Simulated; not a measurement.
# 1T-PtTe₂ 6 layers from above and from the side

1T-PtTe₂ 6 layers; a = 4.040 Å in the plane. Cell and atoms were relaxed with PBE with D3(BJ) dispersion.

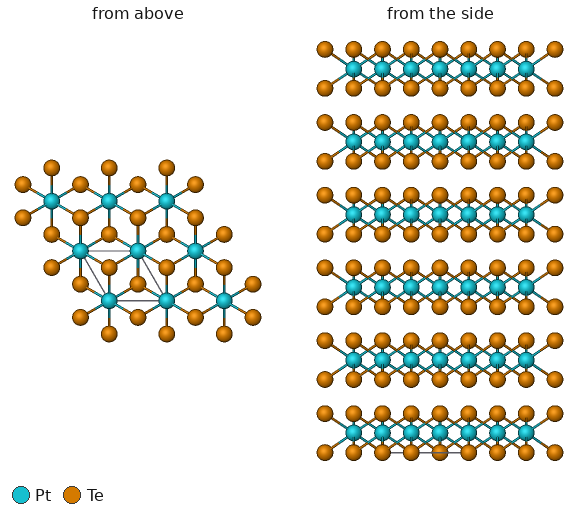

Six layers lie on one another. The gap between them, from the highest nuclei of one to the lowest of the next, measures 2.37, 2.38 or 2.40 Å, and no bonds cross it. The closest atoms on its two sides are 3.35 Å apart. Around each Pt lie six Te, at the corners of a distorted octahedron, 2.69–2.71 Å away. Seen from above, the upper and lower neighbours of Pt show at different places, turned by about 60°, which tells the octahedron from a prism.

Run time: 28 min on 4 threads of Arm Neoverse V1, shared host (cell relaxation, PBE-D3(BJ), Te2Pt, 18 atoms, k-mesh 12×12×1, cutoff 420 eV).
